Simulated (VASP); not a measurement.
# Si in VASP: how settings move the PBE single point

The PBE single point of diamond Si, under +0.5 % biaxial strain in x and y, free along z is repeated with altered inputs. Which of them can be trusted?

Program: VASP 6.6.1. PAW datasets, plane waves. No spin polarisation and no zero-point or thermal motion.

**1. Starting point**

The cell comes from an earlier relaxation with r2SCAN in another program, then strained, with the atoms relaxed again.

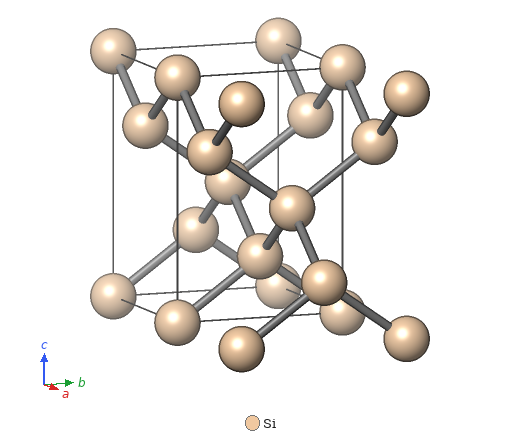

View slightly off an axis; silicon light orange. 2×1×1 conventional cells are drawn.

Structure file:

```
CELL_PARAMETERS angstrom
0.00000 2.73573 2.71280
2.73573 0.00000 2.71280
2.73573 2.73573 0.00000
ATOMIC_POSITIONS crystal
Si 0.00000 0.00000 0.00000
Si 0.25000 0.25000 0.25000
```

**2. Reference**

File INCAR:

```
ENCUT = 520.000000
SIGMA = 0.020000
EDIFF = 1.00e-07
GGA = PE
PREC = Accurate
IBRION = -1
ISIF = 2
ISMEAR = -1
NBANDS = 11
NELM = 120
NSW = 0
LASPH = .TRUE.
LCHARG = .FALSE.
LWAVE = .FALSE.
LREAL = .FALSE.
```

File KPOINTS:

```
KPOINTS created by Atomic Simulation Environment
0
Gamma
8 8 8
0 0 0
```

File POSCAR:

```
Si
 1.0000000000000000
     0.0000000000000000    2.7357294901999998    2.7127953184000000
     2.7357294901999998    0.0000000000000000    2.7127953184000000
     2.7357294901999998    2.7357294901999998    0.0000000000000000
 Si
   2
Cartesian
  0.0000000000000000  0.0000000000000000  0.0000000000000000
  1.3678647450999999  1.3678647450999999  1.3563976592000000
```

A file KPOINTS_OPT adds named points for the levels; it doesn't enter the self-consistent loop.

Potentials: the recommended PBE PAW datasets, 8 valence electrons.

Launch:

```sh
$ mpirun -np 1 vasp_std
```

The closing lines of the self-consistent loop in OSZICAR:

```text
DAV:  11    -0.108449533952E+02   -0.64850E-06   -0.20818E-06  1591   0.747E-03    0.315E-03
DAV:  12    -0.108449535303E+02   -0.13513E-06   -0.44618E-07  1491   0.417E-03    0.199E-03
DAV:  13    -0.108449535775E+02   -0.47235E-07   -0.42712E-09   937   0.450E-04
   1 F= -.10844954E+02 E0= -.10844954E+02  d E =-.384202E-08
```

It took 29 s on 1 MPI rank of Intel Xeon Platinum 8488C, shared host; peak memory 0.18 GiB.

Values of the reference: energy (σ→0) -10.8450 eV, pressure 0.62 GPa, gap on the mesh 0.55 eV.

**3. Altered input 1**

INCAR, as its differences from that of step 2:

```diff
@@ -9,3 +9,2 @@
 NBANDS = 11
-NELM = 120
 NSW = 0
@@ -15 +14,4 @@
 LREAL = .FALSE.
+ALGO = All
+ISYM = 1
+NELM = 71
```

KPOINTS is that of step 2.

POSCAR is that of step 2.

Launch:

```sh
$ mpirun -np 1 vasp_std
```

Printed to the terminal (iteration lines stand in OSZICAR):

```text
POSCAR found type information on POSCAR Si
 POSCAR found :  1 types and       2 ions
 LDA part: xc-table for (Slater+PW92), standard interpolation
 POSCAR, INCAR and KPOINTS ok, starting setup
 FFT: planning ... GRIDC
 FFT: planning ... GRID_SOFT
 FFT: planning ... GRID
 WAVECAR not read
 entering main loop
 gam= 0.000 g(H,U,f)=  0.881E-01 0.330E-01 0.735E-11 ort(H,U,f) = 0.000E+00 0.000E+00 0.000E+00
 gam= 0.000 trial= 0.400  step=  0.7695 mean=  0.4000
 gam= 0.092 g(H,U,f)=  0.601E-02 0.515E-02 0.540E-10 ort(H,U,f) =-0.133E-01 0.131E-01 0.139E-09
 gam= 0.092 trial= 0.437  step=  1.0926 mean=  0.4370
 gam= 0.164 g(H,U,f)=  0.151E-02 0.323E-03 0.441E-10 ort(H,U,f) =-0.161E-02 0.160E-02 0.221E-09
 gam= 0.164 trial= 0.503  step=  0.9599 mean=  0.5025
 gam= 0.092 g(H,U,f)=  0.164E-03 0.428E-05 0.157E-11 ort(H,U,f) =-0.693E-04 0.673E-04 0.228E-10
 gam= 0.092 trial= 0.548  step=  0.8333 mean=  0.5483
 gam= 0.058 g(H,U,f)=  0.972E-05 0.505E-07 0.357E-14 ort(H,U,f) = 0.340E-06-0.406E-06 0.185E-12
 gam= 0.058 trial= 0.577  step=  0.8234 mean=  0.5768
 gam= 0.081 g(H,U,f)=  0.759E-06 0.361E-07 0.389E-15 ort(H,U,f) =-0.970E-07-0.176E-08-0.473E-14
 gam= 0.081 trial= 0.601  step=  0.9233 mean=  0.6014
 gam= 0.101 g(H,U,f)=  0.722E-07 0.790E-08 0.197E-15 ort(H,U,f) = 0.958E-08 0.166E-07 0.218E-17
 gam= 0.101 trial= 0.634  step=  0.7332 mean=  0.6336
 gam= 0.132 g(H,U,f)=  0.835E-08 0.219E-08 0.570E-16 ort(H,U,f) = 0.148E-07 0.504E-08 0.106E-15
 gam= 0.132 trial= 0.644  step=  0.7512 mean=  0.6436
 final diagonalization occupied
```

OSZICAR:

```text
N       E                     dE             d eps       ncg     rms           ort
DAV:   1     0.627568836027E+01    0.62757E+01   -0.38830E+03   649   0.647E+02
DAV:   2    -0.104487865379E+02   -0.16724E+02   -0.16018E+02   649   0.841E+01
DAV:   3    -0.110131591347E+02   -0.56437E+00   -0.56223E+00   649   0.126E+01
DAV:   4    -0.110176593833E+02   -0.45002E-02   -0.44995E-02   649   0.140E+00
DAV:   5    -0.110177003692E+02   -0.40986E-04   -0.40986E-04   649   0.128E-01
SDA:   6    -0.107913516551E+02    0.22635E+00   -0.40986E-04   649   0.121E+00   0.000E+00
CGA:   7    -0.108379195027E+02   -0.46568E-01   -0.46596E-01   649   0.112E-01  -0.148E-03
CGA:   8    -0.108440023681E+02   -0.60829E-02   -0.60860E-02   649   0.183E-02  -0.122E-04
CGA:   9    -0.108448792017E+02   -0.87683E-03   -0.87733E-03   649   0.168E-03  -0.200E-05
CGA:  10    -0.108449491773E+02   -0.69976E-04   -0.69985E-04   649   0.977E-05  -0.651E-07
CGA:  11    -0.108449531843E+02   -0.40070E-05   -0.40194E-05   649   0.795E-06  -0.988E-07
CGA:  12    -0.108449535518E+02   -0.36752E-06   -0.36320E-06   649   0.801E-07   0.262E-07
CGA:  13    -0.108449535828E+02   -0.30952E-07   -0.30347E-07   649   0.105E-07   0.198E-07
   1 F= -.10844954E+02 E0= -.10844954E+02  d E =-.384122E-08
```

Parts of OUTCAR:

```text
k-points           NKPTS =     59   k-points in BZ     NKDIM =     59   number of bands    NBANDS=     11

   NELECT =       8.0000    total number of electrons

   dimension x,y,z NGX =    30 NGY =   30 NGZ =   30
   dimension x,y,z NGXF=    60 NGYF=   60 NGZF=   60

  energy-cutoff  :      520.00
  volume of cell :       40.61
      direct lattice vectors                 reciprocal lattice vectors
     0.000000000  2.735729490  2.712795318    -0.182766608  0.182766608  0.184311731
     2.735729490  0.000000000  2.712795318     0.182766608 -0.182766608  0.184311731
     2.735729490  2.735729490  0.000000000     0.182766608  0.182766608 -0.184311731

 k-points in reciprocal lattice and weights: KPOINTS created by Atomic Simulation Env
   0.00000000  0.00000000  0.00000000       0.002
   0.12500000  0.00000000  0.00000000       0.016
   0.25000000  0.00000000  0.00000000       0.016
   0.37500000  0.00000000  0.00000000       0.016
   0.50000000  0.00000000  0.00000000       0.008
   0.12500000  0.12500000  0.00000000       0.004
   0.25000000  0.12500000  0.00000000       0.016
   0.37500000  0.12500000  0.00000000       0.016
[... 51 more k-points ...]

 E-fermi :   5.9940

 k-point     1 :       0.0000    0.0000    0.0000
  band No.  band energies     occupation
      1      -6.1752      2.00000
      2       5.6671      2.00000
      3       5.6671      2.00000
      4       5.7256      2.00000
      5       8.2255      0.00000
      6       8.2565      0.00000
      7       8.2565      0.00000
      8       8.8985      0.00000
      9      13.3235      0.00000
     10      13.4733      0.00000
     11      13.5915      0.00000

 k-point     2 :       0.1250    0.0000    0.0000
  band No.  band energies     occupation
      1      -5.9736      2.00000
      2       4.0938      2.00000
      3       5.3791      2.00000
      4       5.4255      2.00000
      5       8.1492      0.00000
      6       8.6575      0.00000
      7       8.6723      0.00000
      8      10.2787      0.00000
      9      12.8643      0.00000
     10      12.9812      0.00000
     11      14.3709      0.00000

 k-point     3 :       0.2500    0.0000    0.0000
  band No.  band energies     occupation
      1      -5.3854      2.00000
      2       1.7880      2.00000
      3       4.9067      2.00000
      4       4.9675      2.00000
      5       7.6683      0.00000
      6       9.1711      0.00000
      7       9.1939      0.00000
      8      12.4921      0.00000
      9      12.8589      0.00000
     10      12.8951      0.00000
     11      14.6402      0.00000

 k-point     4 :       0.3750    0.0000    0.0000
  band No.  band energies     occupation
      1      -4.5045      2.00000
      2      -0.2080      2.00000
      3       4.5763      2.00000
      4       4.6498      2.00000
      5       7.3033      0.00000
      6       9.1105      0.00000
      7       9.1696      0.00000
      8      13.5408      0.00000
      9      14.2143      0.00000
     10      14.2619      0.00000
     11      15.2615      0.00000

[... the tables of k-points 5 to 59 left out ...]

  Total        0.0897640      0.0897640      0.2930774      0.0000000      0.0000000      0.0000000
  in kB        3.5417628      3.5417628     11.5637721      0.0000000      0.0000000      0.0000000
  external PRESSURE =       6.2157659 kB  Pullay stress =       0.0000000 kB

 POSITION                                       TOTAL-FORCE (eV/Angst)
 -----------------------------------------------------------------------------------
      0.00000      0.00000      0.00000        -0.000000     -0.000000      0.000000
      1.36786      1.36786      1.35640         0.000000      0.000000      0.000000
 -----------------------------------------------------------------------------------
    total drift:                               -0.000000     -0.000000     -0.000000

  FREE ENERGIE OF THE ION-ELECTRON SYSTEM (eV)
  ---------------------------------------------------
  free  energy   TOTEN  =       -10.8449535828 eV

  energy  without entropy=      -10.8449535789  energy(sigma->0) =      -10.84495358
```

Wall time 23 s (1 MPI rank of Intel Xeon Platinum 8488C, shared host); peak memory 0.18 GiB.

Changed: ALGO = All, ISYM = 1, NELM = 71. VASP runs to the end. Against the reference the energy moves by less than 0.1 meV/atom.

[end of part 1 of 2]
